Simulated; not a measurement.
# Distances in 52SiO₂–24B₂O₃–12Na₂O–12CaO (mol %) glass

A 52SiO₂–24B₂O₃–12Na₂O–12CaO (mol %) glass at 2.71 g/cm³. 84 atoms were melted at 3000 K with Guillot and Sator's pair potential (2007) with the boron terms of Wang and co-workers (2018) and cooled to 300 K at 50 K/ps. After that the atoms were relaxed with PBE in the fixed cell. At this density PBE finds a pressure of 2.0 GPa: the cell would rather grow. g(r) compares the number of pairs at each distance with that of a uniform spread of atoms; distances are smeared by 0.07 Å. Other pairs aren't drawn.

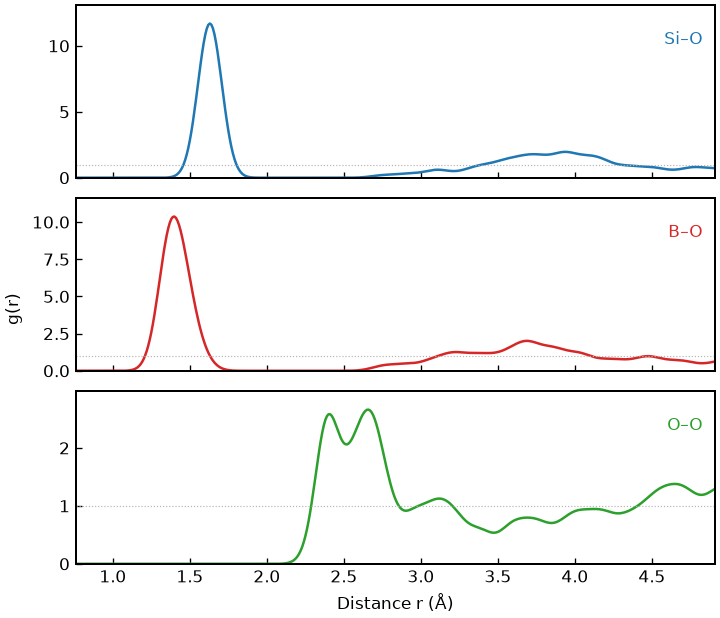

The Si–O bonds average 1.64 Å, with a spread of 0.03 Å, and no Si–O pair lies between 1.72 and 2.72 Å, so neighbours can be counted without a choice of cutoff: every Si atom has four. The B–O bonds average 1.43 Å, with a spread of 0.07 Å, and no B–O pair lies between 1.61 and 2.71 Å, so neighbours can be counted without a choice of cutoff: 3.33 for each B atom on average. The curves end at 4.9 Å, half the width of the periodic box.

Values given without a source come from calculations.

Measured cost: 74 s on 4 threads of Arm Neoverse V2, shared host (relaxation of atoms, PBE, Na6Ca3Si13B12O50, 84 atoms, k-mesh 1×1×1, cutoff 420 eV).
